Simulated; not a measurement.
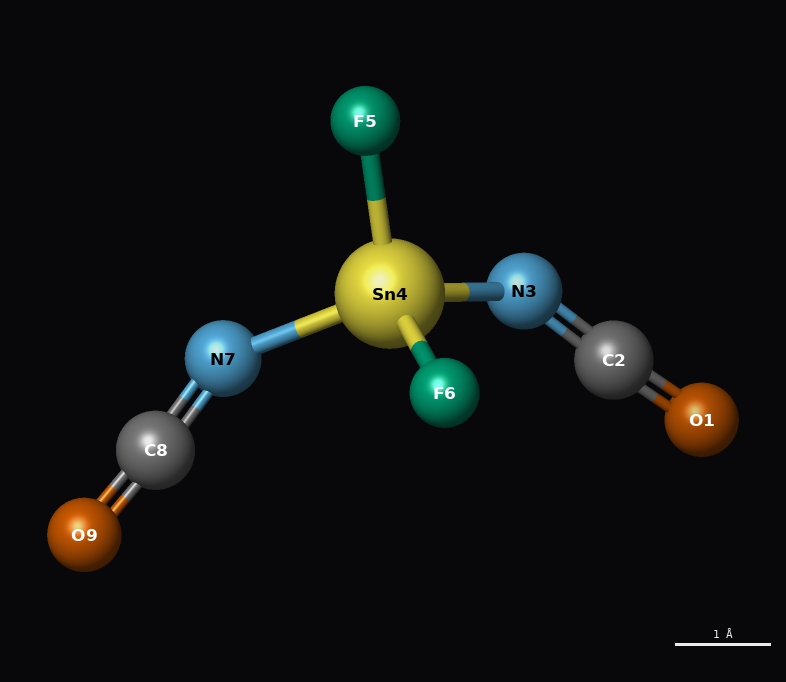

The atoms are numbered. The computed structure is the end point of a PBE-D4/def2-SVP optimisation. No frequency run is at hand to confirm it as a minimum.

Give these bond angles: O1–C2–N3, C2–N3–Sn4, N3–Sn4–F5, N3–Sn4–F6, N3–Sn4–N7, F5–Sn4–F6, F5–Sn4–N7, F6–Sn4–N7, Sn4–N7–C8, N7–C8–O9.

```
    angle  degrees
 O1–C2–N3    174.6
C2–N3–Sn4    134.6
N3–Sn4–F5    107.5
N3–Sn4–F6    111.1
N3–Sn4–N7    111.5
F5–Sn4–F6    107.9
F5–Sn4–N7    108.1
F6–Sn4–N7    110.7
Sn4–N7–C8    134.2
 N7–C8–O9    174.5
```

A run of the calculation behind this (9 atoms in its input) took 23 s (wall time) on 8 threads of Arm Neoverse V2. The host was shared, and the program was a development build.
